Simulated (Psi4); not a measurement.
Run report: Cu$_{2}$, single-point calculation

System: Cu$_{2}$, multiplicity 3.
Method: SVWN5/def2-SVPD, UKS (Psi4 1.11).

The run did not end well. The geometry is that of the parent species in another charge or spin state.

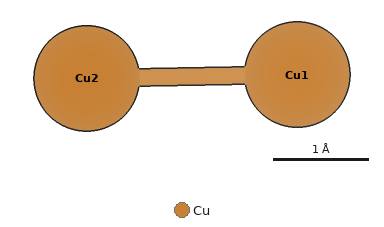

Figure 1. The input geometry (ball-and-stick view, seen at a tilt; atoms are numbered from 1 in the order of the input). Sticks mark near contacts. Bond lengths as drawn: Cu–Cu 2.22 Å.

What the run reported

```csv
quantity,value
outcome,not converged
hardware,"1 thread of Intel Xeon (Granite Rapids), 64 GiB of memory available, shared host"
wall time,16 s
peak memory,0.29 GiB
```

What went wrong

The run did not converge: “Could not converge SCF iterations in 100 iterations.” Its last values are not results.

Input (calc.inp)
```
memory 1600 mb

molecule molecule1 {
  0 3
  Cu
  Cu 1 2.2197
  units angstrom
  symmetry c1
}

set {
  basis                   def2-SVPD
  reference               uks
  puream                  true
  e_convergence           1e-09
  d_convergence           1e-06
  scf_type                pk
  dft_radial_points       99
  dft_spherical_points    590
  maxiter                 100
  soscf                   true
  soscf_start_convergence 0.001
}

energy_value, wavefunction = energy('scf', dft_functional={"name": "SVWN5", "x_functionals": {"LDA_X": {}}, "c_functionals": {"LDA_C_VWN": {}}}, return_wfn=True)
oeprop(wavefunction, 'DIPOLE', 'WIBERG_LOWDIN_INDICES', 'QUADRUPOLE', title='SCF')
```

Launch command:
```bash
psi4 -i calc.inp -o calc.out -n 1
```

Log
```
Psi4 1.11 release

   => Loading Basis Set <=

    Name: DEF2-SVPD
    Role: ORBITAL
    Keyword: BASIS

         ---------------------------------------------------------
                                   SCF
                              UKS Reference
                        1 Threads,   1525 MiB Core
         ---------------------------------------------------------

  ==> Geometry <==

    Molecular point group: c1
    Full point group: D_inf_h

    Geometry (in Angstrom), charge = 0, multiplicity = 3:

       Center              X                  Y                   Z               Mass
    ------------   -----------------  -----------------  -----------------  -----------------
         CU           0.000000000000     0.000000000000    -1.109850000000    62.929597720000
         CU           0.000000000000     0.000000000000     1.109850000000    62.929597720000

  Running in c1 symmetry.

  Rotational constants: A = ************  B =      0.10874  C =      0.10874 [cm^-1]
  Rotational constants: A = ************  B =   3259.89548  C =   3259.89548 [MHz]
  Nuclear repulsion =  200.494676836270656

  Charge       = 0
  Multiplicity = 3
  Electrons    = 58
  Nalpha       = 30
  Nbeta        = 28

  ==> Algorithm <==

  SCF Algorithm Type is PK.
  DIIS enabled.
  MOM disabled.
  Fractional occupation disabled.
  Guess Type is SAD.
  Energy threshold   = 1.00e-09
  Density threshold  = 1.00e-06
  Integral threshold = 1.00e-12

  ==> Primary Basis <==

  Basis Set: DEF2-SVPD
    Blend: DEF2-SVPD
    Number of shells: 24
    Number of basis functions: 68
    Number of Cartesian functions: 78
    Spherical Harmonics?: true
    Max angular momentum: 3

  ==> DFT Potential <==

   => LibXC <=

    Version 7.1.2

   => Composite Functional: SVWN5 <=

    Slater exchange
    Vosko, Wilk & Nusair (VWN5)

    Deriv               =              1
    GGA                 =          FALSE
    Meta                =          FALSE

    Exchange Hybrid     =          FALSE
    MP2 Hybrid          =          FALSE

   => Exchange Functionals <=

    1.0000         XC_LDA_X

   => Correlation Functionals <=

    1.0000     XC_LDA_C_VWN

   => LibXC Density Thresholds  <==

    XC_LDA_C_VWN:  1.00E-15
    XC_LDA_X:  1.00E-15

   => Molecular Quadrature <=

    Radial Scheme          =       TREUTLER
    Pruning Scheme         =           NONE
    Nuclear Scheme         =       TREUTLER

    Blocking Scheme        =         OCTREE
    BS radius alpha        =              1
    Pruning alpha          =              1
    Radial Points          =             99
    Spherical Points       =            590
    Total Points           =         109916
    Total Blocks           =            972
    Max Points             =            255
    Max Functions          =             63
    Weights Tolerance      =       1.00E-15

  ==> Integral Setup <==

  Using in-core PK algorithm.
   Calculation information:
      Number of atoms:                   2
      Number of AO shells:              24
      Number of primitives:             60
      Number of atomic orbitals:        78
      Number of basis functions:        68

      Integral cutoff                 1.00e-12
      Number of threads:                 1

  Performing in-core PK
  Using 5506062 doubles for integral storage.
  We computed 40598 shell quartets total.
  Whereas there are 45150 unique shell quartets.

  ==> DiskJK: Disk-Based J/K Matrices <==

    J tasked:                  Yes
    K tasked:                   No
    wK tasked:                  No
    Memory [MiB]:             1105
    Schwarz Cutoff:          1E-12

  Cached 100.0% of DFT collocation blocks in 0.038 [GiB].

  Minimum eigenvalue in the overlap matrix is 2.1208038168E-03.
  Reciprocal condition number of the overlap matrix is 5.8553831072E-04.
    Using symmetric orthogonalization.

  ==> Pre-Iterations <==

  SCF Guess: Superposition of Atomic Densities via on-the-fly atomic UHF (no occupation information).

   -------------------------
    Irrep   Nso     Nmo
   -------------------------
     A         68      68
   -------------------------
    Total      68      68
   -------------------------

  ==> Iterations <==

                        Total Energy        Delta E     RMS |[F,P]|

   @UKS iter SAD: -3270.28093896419841   -3.27028e+03   0.00000e+00
   @UKS iter   1: -3270.73891644458354   -4.57977e-01   4.35835e-02 DIIS/ADIIS
   @UKS iter   2: -3202.90365744587052    6.78353e+01   9.94185e-02 DIIS/ADIIS
   @UKS iter   3: -3270.43496847741062   -6.75313e+01   6.11520e-02 DIIS/ADIIS
   @UKS iter   4: -3274.89152486116836   -4.45656e+00   6.31539e-03 DIIS/ADIIS
   @UKS iter   5: -3274.85818771988943    3.33371e-02   8.22075e-03 DIIS/ADIIS
   @UKS iter   6: -3274.95442500730860   -9.62373e-02   2.45593e-03 DIIS/ADIIS
   @UKS iter   7: -3274.91930116393951    3.51238e-02   4.84853e-03 DIIS/ADIIS
   @UKS iter   8: -3274.95808446650744   -3.87833e-02   1.90847e-03 DIIS/ADIIS
   @UKS iter   9: -3274.91904905752699    3.90354e-02   4.89872e-03 DIIS/ADIIS
[... 81 lines of further cycles ...]
   @UKS iter  91: -3274.92883960018389   -2.63393e-02   3.94196e-03 DIIS/ADIIS
   @UKS iter  92: -3274.90968554412802    1.91541e-02   5.36096e-03 DIIS/ADIIS
   @UKS iter  93: -3274.90477162064735    4.91392e-03   5.50805e-03 DIIS/ADIIS
   @UKS iter  94: -3274.95718969464269   -5.24181e-02   1.91859e-03 DIIS/ADIIS
   @UKS iter  95: -3274.94944338346295    7.74631e-03   2.57248e-03 DIIS/ADIIS
   @UKS iter  96: -3274.95803411291172   -8.59073e-03   1.71082e-03 DIIS/ADIIS
   @UKS iter  97: -3274.90884693028511    4.91872e-02   5.30198e-03 DIIS/ADIIS
   @UKS iter  98: -3274.91017847261946   -1.33154e-03   5.26803e-03 DIIS/ADIIS
   @UKS iter  99: -3274.90453895107885    5.63952e-03   5.45641e-03 DIIS/ADIIS
   @UKS iter 100: -3274.90419147962666    3.47471e-04   5.46553e-03 DIIS/ADIIS

PsiException: Could not converge SCF iterations in 100 iterations.

  Failed to converge.

psi4.driver.p4util.exceptions.SCFConvergenceError: Could not converge SCF iterations in 100 iterations.

Printing out the relevant lines from the Psithon --> Python processed input file:
    core.set_global_option("DFT_RADIAL_POINTS", 99)
    core.set_global_option("DFT_SPHERICAL_POINTS", 590)
    core.set_global_option("MAXITER", 100)
    core.set_global_option("SOSCF", "true")
    core.set_global_option("SOSCF_START_CONVERGENCE", 0.001)
--> energy_value, wavefunction = energy('scf', dft_functional={"name": "SVWN5", "x_functionals": {"LDA_X": {}}, "c_functionals": {"LDA_C_VWN": {}}}, return_wfn=True)
    oeprop(wavefunction, 'DIPOLE', 'WIBERG_LOWDIN_INDICES', 'QUADRUPOLE', title='SCF')

!-------------------------------------------------------!
!                                                       !
!  Could not converge SCF iterations in 100 iterations. !
!                                                       !
!-------------------------------------------------------!

    Psi4 run time: 0:00:14.48
```
